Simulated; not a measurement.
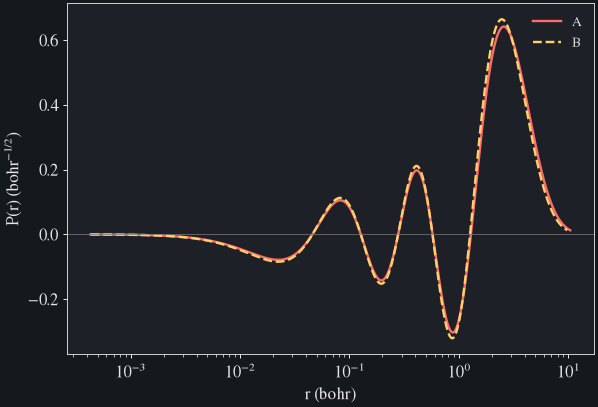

The neutral tennessine atom was computed in two configurations: [Rn] 5f13 6d10 7s2 7p6 (open shells shared over both j by 2j + 1); [Rn] 5f14 6d10 7s2 7p5 (open shells shared over both j by 2j + 1). Level of theory: Dirac Kohn-Sham, LDA (Slater exchange, Perdew-Wang correlation), spin-unpolarised, spherical densities, finite nucleus. Computed with the in-house radial solver.

The plot shows P(r) = r R(r) of the 7p3/2 orbital in both runs (large components where relativistic).

**Assign A and B.**

A is [Rn] 5f14 6d10 7s2 7p5 (open shells shared over both j by 2j + 1) (⟨r⟩ = 3.14 bohr, eigenvalue −4.99 eV); B is [Rn] 5f13 6d10 7s2 7p6 (open shells shared over both j by 2j + 1) (⟨r⟩ = 2.98 bohr, eigenvalue −5.72 eV). The orbital is smaller where the other electrons screen the nucleus less.

Of two timed runs behind this, the shorter needed 0.27 s of wall time and the longer 0.28 s, on one thread (processor not recorded).
